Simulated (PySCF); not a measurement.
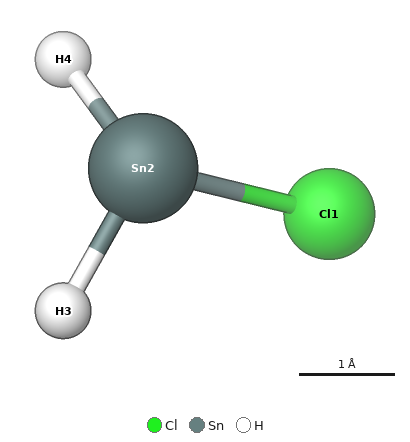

*The input geometry (ball-and-stick view, seen at a tilt; atoms are numbered from 1 in the order of the input). Sticks mark near contacts.*

Bond lengths as drawn: Cl–Sn 2.34 Å and H–Sn 1.72 Å.

**Single-point calculation of SnH₂Cl**

- system: SnH₂Cl, multiplicity 2
- method: RPA/STO-6G, UHF (PySCF 2.14.0)

The geometry comes from this level: PBE0-D4/def2-TZVP.

Input file (run.py):
```python
from pyscf import gto, scf
from pyscf.gw.urpa import URPA

mol = gto.M(
    atom='Cl -1.882600 0.398400 -0.585000; Sn 0.380000 -0.179600 -0.397100; H 0.412500 -1.500000 0.709600; H 1.145500 1.221000 0.252100',
    basis='sto-6g',
    spin=1,
    verbose=3,
    max_memory=1860,
)

mf = scf.UHF(mol)
mf.conv_tol = 1e-10
mf.kernel()
if not mf.converged:
    mf = mf.newton().run(mf.mo_coeff, mf.mo_occ)

rpa = URPA(mf, frozen=23)
rpa.kernel()
e_exx = mf.e_tot
e_tot = e_exx + rpa.e_corr
print('Final energy', e_tot)
```

Run on 1 thread of Arm Neoverse V2, 24 GiB of memory available, shared host.

Run as:
```bash
OMP_NUM_THREADS=1 python run.py
```

The program's output:
```
WARN: HOMO -0.401069987465588 >= LUMO -0.401069987465588

converged SCF energy = -6453.52984055332  <S^2> = 0.75267091  2S+1 = 2.0026691

WARN: Even tempered Gaussians are generated as DF auxbasis for  Cl Sn H

E(URPA) = -6453.57704786635  E_corr = -0.0477871754429078  E_hf = -6453.52926069091
Final energy -6453.577627728762
```

Summary:

- outcome: converged
- total energy: −6453.577628 hartree
- SCF energy: −6453.529841 hartree
- correlation energy: −0.047787 hartree
- basis functions: 38
- ⟨S²⟩: 0.753
- wall time: 2.9 s
- peak memory: 0.14 GiB

Remarks:

The record of the run, not the program, notes: no relativistic term for heavy atoms.
